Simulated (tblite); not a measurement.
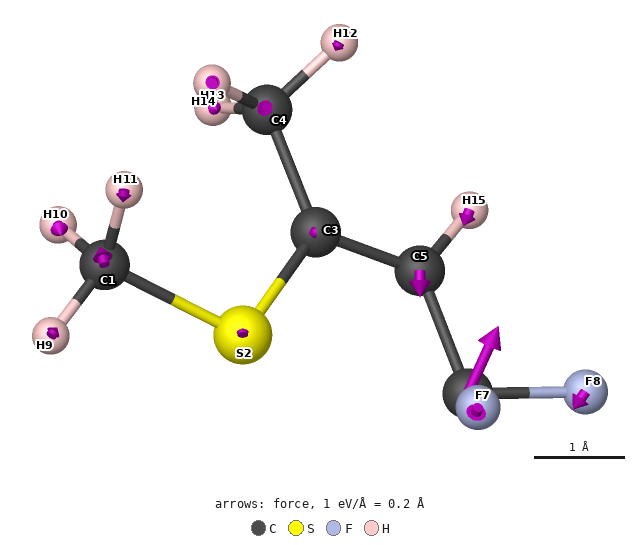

Starting geometry of C5H7F2S (multiplicity 2) with the computed forces as purple arrows. Style: ball-and-stick. Shown at a tilt.

Computed with GFN2-xTB geometry optimisation, gas phase (tblite). 

What follows when this structure is relaxed?

Answer. It isn't relaxed: the largest force vector, on a C atom, is 4.18 eV/Å. The final displacements follow the starting forces only in part (cosine between the two patterns 0.36). The energy falls by 114.9 kJ/mol in 78 geometry steps. An F atom moves most after the best rigid fit: 0.83 Å. Largest moves by element: F 0.83 Å, H 0.68 Å, C 0.42 Å, S 0.07 Å. Among the contacts that change: C–C 1.509 → 1.355 Å, C–F 1.391 → 1.338 Å, C–C 1.350 → 1.394 Å, C–S 1.786 → 1.745 Å. Among the angles between lasting bonds that change: C–C–F 104.3° → 122.9°, C–C–F 110.6° → 127.1°, C–C–C 120.1° → 128.0°. Among other motions, groups turn about C–C by about 35°. The run took 0.5 s on 1 thread of Arm Neoverse V1, with other jobs on the host.
